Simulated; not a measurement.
# The atoms of 52SiO₂–24B₂O₃–12Na₂O–12CaO (mol %) glass

A 52SiO₂–24B₂O₃–12Na₂O–12CaO (mol %) glass at 2.71 g/cm³. The cell comes from a melt at 3000 K, run with Guillot and Sator's pair potential (2007) with the boron terms of Wang and co-workers (2018) and cooled to 300 K at 50 K/ps. After that the atoms were relaxed with PBE in the fixed cell. At this density PBE finds a pressure of 2.0 GPa: the cell would rather grow. The frame is the periodic cell; solids at its faces reach over the edge.

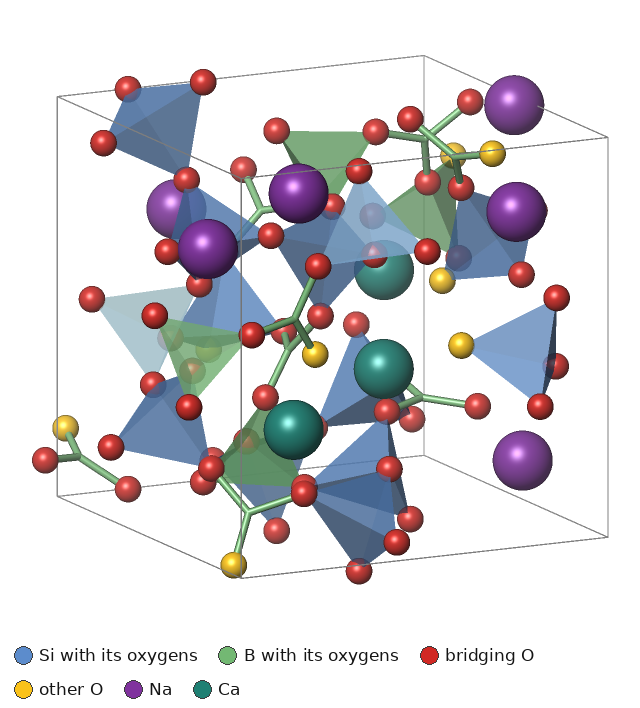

Each solid has a Si or B atom inside and that atom's oxygens at its corners; atoms with fewer than four oxygens are drawn with sticks. 42 of the 50 oxygens (red) bridge: they belong to two or more such atoms. The other 8 (yellow) don't. Neighbouring groups share one corner each, never an edge.

Values given without a source come from calculations.

Run time: 74 s on 4 threads of Arm Neoverse V2, shared host (relaxation of atoms, PBE, Na6Ca3Si13B12O50, 84 atoms, k-mesh 1×1×1, cutoff 420 eV).
